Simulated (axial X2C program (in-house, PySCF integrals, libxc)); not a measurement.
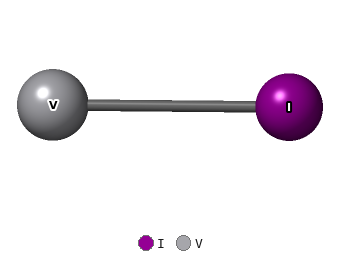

**Figure 1.** The molecule at the reference distance of 2.680 Å.

## Relativistic diatomic calculation for IV⁻

- system: IV⁻.
- method: EOM-EA-CCSD, two-component X2C with atomic mean-field Coulomb and Gaunt terms, I dyall-acv3z, V dyall-acv3z (cores contracted) (axial X2C program (in-house, PySCF integrals, libxc))

## Outcome

| quantity | value |
| --- | --- |
| outcome | not converged in a step after the SCF shown |
| hardware | 1 thread of Arm Neoverse V2, 24 GiB of memory available, shared host |
| wall time | 22 s |
| peak memory | 0.88 GiB |

## What went wrong

The SCF whose log is shown converged, but the driver noted: CCSD of the reference did not converge. The run therefore gave no full result. Limits: CCSD of the reference did not converge.

## The input
```
{"zs": [53, 23], "q": -1, "bas": ["dyall-acv3z", "dyall-acv3z"], "r0": 2.67, "eom": "ea", "thr": -2.0, "nmax": 92, "grid": [1, 0.96, 1.045, 0.92, 1.09, 1.15], "rq": 0}
```

The line is the task of a batch: nuclear charges, charge, bases, a first guess of the distance and further settings. This report covers the levels named above. The log is that of the reference distance.

Launched within a batch (the task file carries these settings):
```bash
python <driver script> task.json out
```

## Log
```
two-component X2C + atomic mean field  HF
basis functions 265  fitting functions 1371  grid points 5801
iter        total energy     max residual
   1      -8050.115935368     8.66e+00
   2      -8052.077485895     8.06e+00
   3      -8053.737061974     7.01e+00
   4      -8054.971364899     5.69e+00
   5      -8056.985297502     2.98e+00
   6      -8057.580575335     1.05e+00
   7      -8057.642884734     2.15e-01
   8      -8057.674518300     1.12e-01
   9      -8057.683936352     5.97e-02
  10      -8057.689339414     6.17e-02
  11      -8057.692152614     6.72e-02
  12      -8057.693471008     4.29e-02
  13      -8057.694336375     1.50e-02
  14      -8057.694962444     2.05e-02
  15      -8057.695641631     3.37e-02
  16      -8057.696529280     2.49e-02
  17      -8057.697330180     1.74e-02
  18      -8057.697775847     8.25e-03
  19      -8057.697937076     4.75e-03
  20      -8057.697992877     3.18e-03
  21      -8057.698019999     2.47e-03
  22      -8057.698036447     1.76e-03
  23      -8057.698048031     1.80e-03
  24      -8057.698055605     1.05e-03
  25      -8057.698060747     1.18e-03
  26      -8057.698065103     1.07e-03
  27      -8057.698068234     7.93e-04
  28      -8057.698070001     4.49e-04
  29      -8057.698070925     4.28e-04
  30      -8057.698071435     2.78e-04
  31      -8057.698071736     2.58e-04
  32      -8057.698071927     1.57e-04
  33      -8057.698072057     1.80e-04
  34      -8057.698072133     1.37e-04
  35      -8057.698072168     9.04e-05
  36      -8057.698072180     4.74e-05
  37      -8057.698072185     3.10e-05
  38      -8057.698072186     2.09e-05
  39      -8057.698072187     1.07e-05
  40      -8057.698072187     6.76e-06
  41      -8057.698072187     4.83e-06
  42      -8057.698072187     2.72e-06
  43      -8057.698072187     1.15e-06
converged
one-electron -11532.30911302  Coulomb 3463.45042221  exact exchange -224.94759095  xc functional 0.00000000  nuclear repulsion 240.66072978  atomic mean-field constant -4.55252021
correlated 12  virtual 378  natural virtual 92  E(MP2) -0.247504931  MP2 remainder -0.040604804
iter   CCSD correlation   residual
   1     -0.224729065   1.40e-01
   2     -0.233306612   8.80e-02
   3     -0.238395442   6.84e-02
   4     -0.242087093   5.64e-02
   5     -0.245472355   4.66e-02
   6     -0.248886652   3.93e-02
   7     -0.251600777   3.10e-02
   8     -0.253376665   2.36e-02
   9     -0.254232228   1.79e-02
  10     -0.254769967   1.35e-02
  11     -0.255146445   1.08e-02
  12     -0.255569062   8.86e-03
  13     -0.255879325   6.92e-03
  14     -0.256037465   5.56e-03
  15     -0.256129426   4.70e-03
  16     -0.256199433   4.10e-03
  17     -0.256241788   3.53e-03
  18     -0.256273104   3.11e-03
  19     -0.256301948   2.62e-03
  20     -0.256310354   2.18e-03
  21     -0.256308772   1.84e-03
  22     -0.256300267   1.55e-03
  23     -0.256289046   1.24e-03
  24     -0.256281263   9.78e-04
  25     -0.256278799   7.95e-04
  26     -0.256279917   6.58e-04
  27     -0.256283706   5.37e-04
  28     -0.256287523   4.72e-04
  29     -0.256290536   4.27e-04
  30     -0.256292028   3.86e-04
  31     -0.256291547   3.51e-04
  32     -0.256289556   3.18e-04
  33     -0.256287394   2.86e-04
  34     -0.256285459   2.56e-04
  35     -0.256283706   2.30e-04
  36     -0.256281906   2.08e-04
  37     -0.256279495   1.84e-04
  38     -0.256276762   1.63e-04
  39     -0.256272991   1.48e-04
  40     -0.256268306   1.32e-04
  41     -0.256263907   1.17e-04
  42     -0.256260222   1.02e-04
  43     -0.256256686   8.99e-05
  44     -0.256254077   7.63e-05
  45     -0.256252356   6.34e-05
  46     -0.256251108   5.35e-05
  47     -0.256250092   4.59e-05
  48     -0.256249291   3.99e-05
  49     -0.256248577   3.56e-05
  50     -0.256248049   3.20e-05
  51     -0.256247789   2.92e-05
  52     -0.256247753   2.72e-05
  53     -0.256247911   2.52e-05
  54     -0.256248195   2.32e-05
  55     -0.256248519   2.12e-05
  56     -0.256248870   1.94e-05
  57     -0.256249251   1.77e-05
  58     -0.256249601   1.57e-05
  59     -0.256249948   1.40e-05
  60     -0.256250371   1.25e-05
  61     -0.256250832   1.11e-05
  62     -0.256251233   9.79e-06
  63     -0.256251568   8.71e-06
  64     -0.256251851   7.80e-06
  65     -0.256252071   6.91e-06
  66     -0.256252237   6.05e-06
  67     -0.256252367   5.18e-06
  68     -0.256252463   4.40e-06
  69     -0.256252529   3.81e-06
  70     -0.256252574   3.37e-06
(T) None  T1 0.1684  D1 0.4049  max T2 0.095
```
